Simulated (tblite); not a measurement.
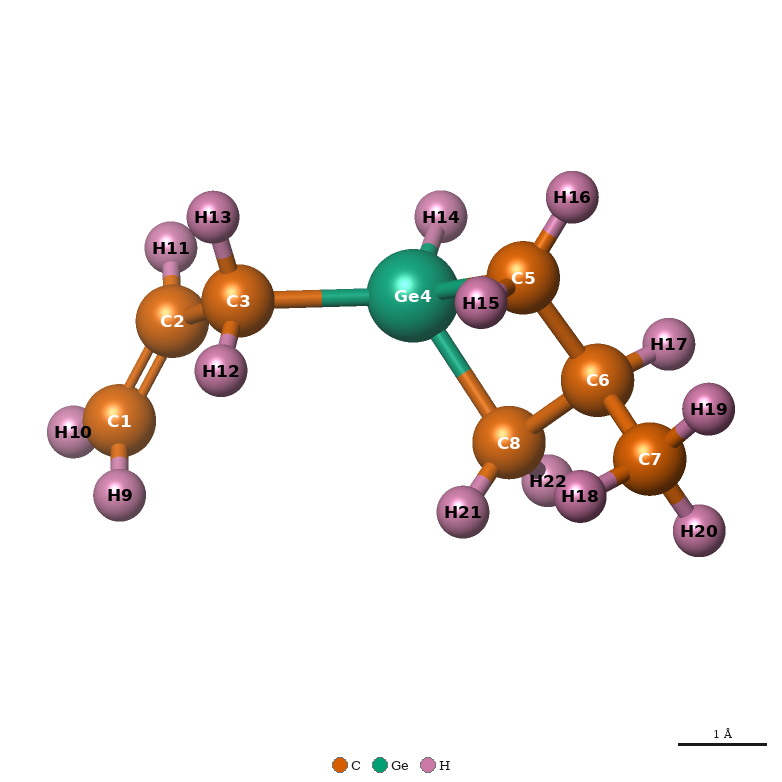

Computed geometry: GFN2-xTB optimisation. A GFN2-xTB frequency run at this geometry shows a minimum.

Give these bond angles: C3–Ge4–C5, C3–Ge4–C8, Ge4–C3–H12, Ge4–C5–H15, Ge4–C5–H16, Ge4–C8–H21, C5–Ge4–C8, C5–Ge4–H14, C6–C7–H20, C6–C8–H21, C6–C8–H22, C8–C6–H17.

```
     angle  degrees
 C3–Ge4–C5    119.9
 C3–Ge4–C8    120.6
Ge4–C3–H12    107.6
Ge4–C5–H15    111.2
Ge4–C5–H16    121.9
Ge4–C8–H21    111.2
 C5–Ge4–C8     73.6
C5–Ge4–H14    114.4
 C6–C7–H20    110.6
 C6–C8–H21    110.6
 C6–C8–H22    114.3
 C8–C6–H17    108.7
```

Cost: the GFN2-xTB harmonic vibrations run behind this (22 atoms in its input) needed 1.7 s of wall time on one thread of Arm Neoverse N1, with a peak memory of 0.18 GiB. The host was shared with other jobs.
